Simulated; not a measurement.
## Electronic structure of C$_{2}$H$_{3}$ClO$_{2}$ (SMILES OC(O)=CCl) in real space

The calculation's input:

```
crystal:
  periodic: [false, false, false]
  atoms:
    - { symbol: O, position_ang: [-1.4917, 0.4345, -0.4936] }
    - { symbol: C, position_ang: [-0.2539, 0.1848, -0.1608] }
    - { symbol: O, position_ang: [0.6735, 1.0566, -0.6311] }
    - { symbol: C, position_ang: [0.1014, -0.8769, 0.5774] }
    - { symbol: Cl, position_ang: [1.6155, -1.3342, 1.0413] }
    - { symbol: H, position_ang: [-1.4548, 1.3109, -1.0336] }
    - { symbol: H, position_ang: [1.5919, 0.7229, -0.291] }
    - { symbol: H, position_ang: [-0.6898, -1.5557, 0.9356] }
basis:
  gaussian:
    orbitals: def2-SVP
hamiltonian:
  xc: b3lyp
output:
  orbitals: {}
```

Launched as:

```sh
python energy_c2h3clo2.py
```

All numbers below come from SCF B3LYP, Gaussian basis.

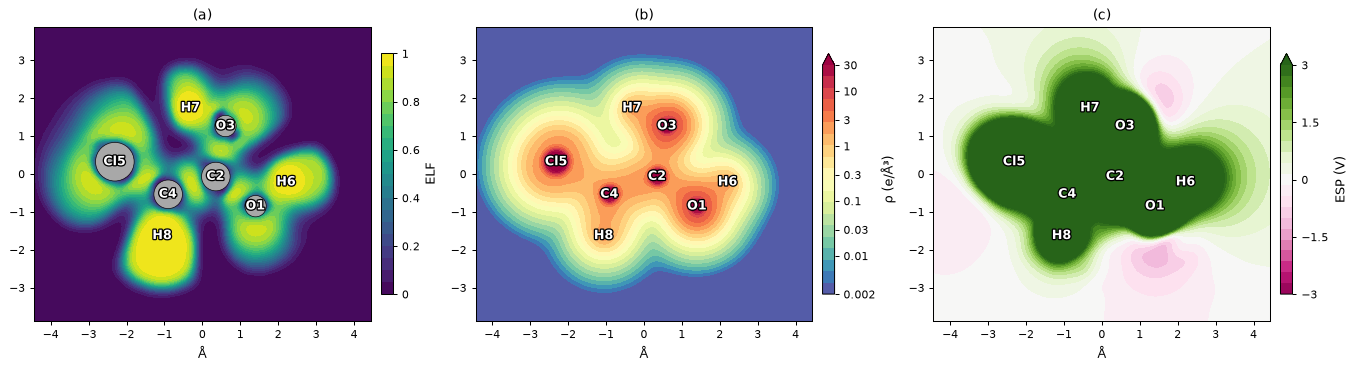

Figure 1. (a) ELF; (b) total electron density; (c) electrostatic potential on the molecular plane. Grey discs cover the atomic cores in the ELF map.

### Interpret the plot.

- Atoms in the plane: O, C, Cl and H.
- C–O (1.31 Å): ρ at the midpoint is about 2.7 e/Å³; the ELF peaks at about 0.90 between the atoms (a shared but strongly polarised pair).
- C–C (1.34 Å): ρ at the midpoint is about 2.3 e/Å³; the ELF peaks at about 0.95 between the atoms (a multiple bond).
- C–Cl (1.65 Å): ρ at the midpoint is about 1.7 e/Å³; the ELF peaks at about 0.90 between the atoms: a covalent bond.
- O–H (1.03 Å): ρ at the midpoint is about 3.2 e/Å³; the ELF climbs to about 1 towards the hydrogen, as it does in any bond to H: a covalent bond by its length.
- C–O (1.36 Å): ρ is about 2.4 e/Å³ halfway, with its minimum of 2 e/Å³ about 0.5 Å from C; the ELF peaks at about 0.90 between the atoms (a polar covalent bond).
- The ELF also peaks beside O1, Cl5 and O3, away from the bonds: lone-pair regions.
- Outside the dense part of the molecule the potential is most negative (−1.2 V) near O1.

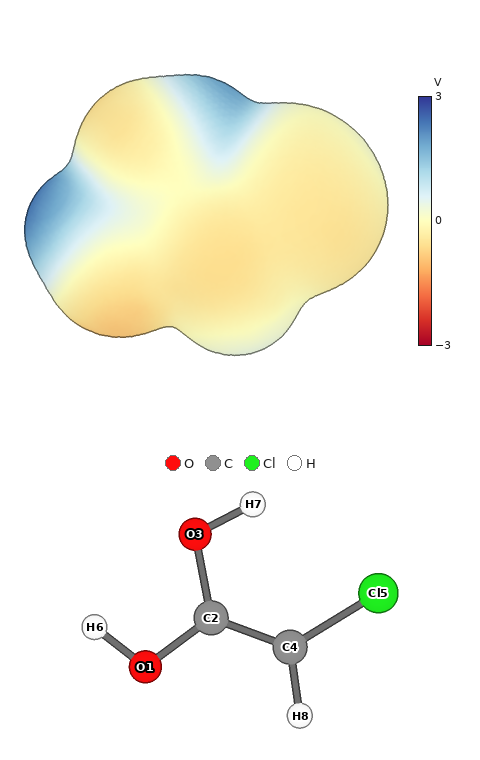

Figure 2. The molecular electrostatic potential painted on the density surface at 0.001 e/bohr³, seen across its widest extent; the colour scale runs from red (negative) to blue (positive). The bare structure is drawn below in the same view.

### Where is the surface potential most negative and most positive?

The most negative region (about −0.9 V) lies over O1, the most positive (about +2.3 V) over H6.

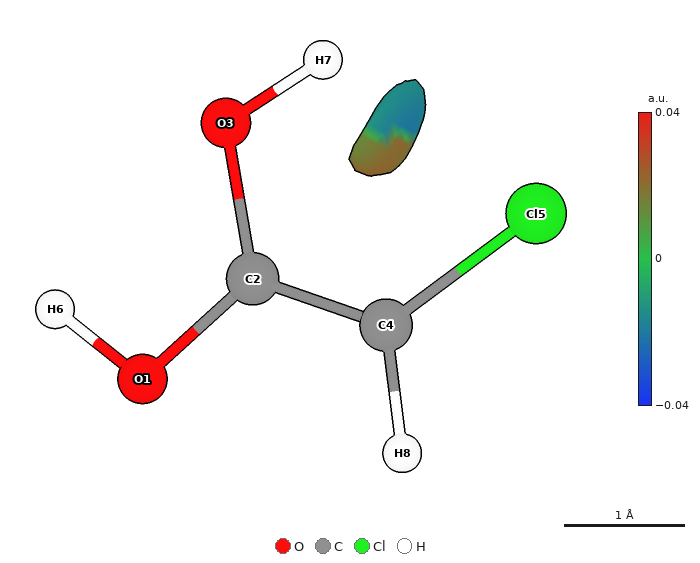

Figure 3. Non-covalent interaction (NCI) plot: the surface where the reduced density gradient is 0.5, for densities under 0.05 a.u., coloured by sign(λ₂)ρ; seen at a tilt.

### Which non-covalent interactions does the plot reveal?

H7···Cl5 (2.5 Å): a hydrogen bond (blue, attractive).

Time and hardware: the run behind this (8 atoms in its input) took 1.8 s on one thread of Intel Xeon Platinum 8488C (Sapphire Rapids). The host was shared, so the time is rough. The program was a development build.
